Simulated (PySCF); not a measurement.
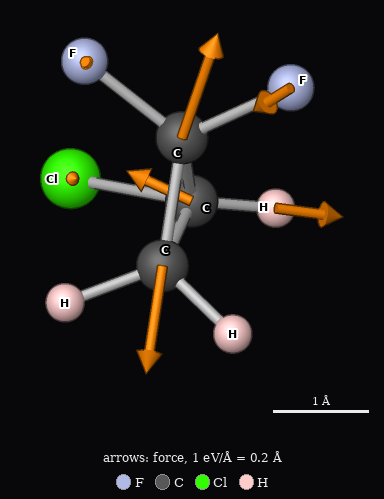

Starting geometry of C3H3ClF2 with the computed forces as orange arrows. The picture is a ball-and-stick view, seen from a free direction.

The start comes from MMFF94s. Its atoms were then displaced at random by about 0.03 Å.

Theory: PBE0-D3(BJ)/def2-SVP geometry optimisation, gas phase in PySCF. 

Is this structure relaxed? If not, where do the atoms go?

Answer. It isn't relaxed: the largest force vector, on a C atom, is 6.35 eV/Å. The final displacements follow the starting forces only in part (cosine between the two patterns 0.59). The largest move after the best rigid fit is that of an F atom, 0.14 Å. By element the largest moves are F 0.14 Å, H 0.10 Å, C 0.08 Å, Cl 0.07 Å. Near-neighbour distances that change, for instance: C–C 1.367 → 1.479 Å, C–F 1.443 → 1.336 Å, C–H 1.007 → 1.093 Å, C–C 1.462 → 1.525 Å. Among the angles between lasting bonds that change: C–C–H 123.9° → 117.6°, H–C–H 110.7° → 116.4°, Cl–C–H 108.2° → 113.3°. The energy falls by 16.2 kcal/mol in 16 geometry steps. Cost: 49 s on 1 thread of Intel(R) Xeon(R) 6975P-C, with other jobs on the host.
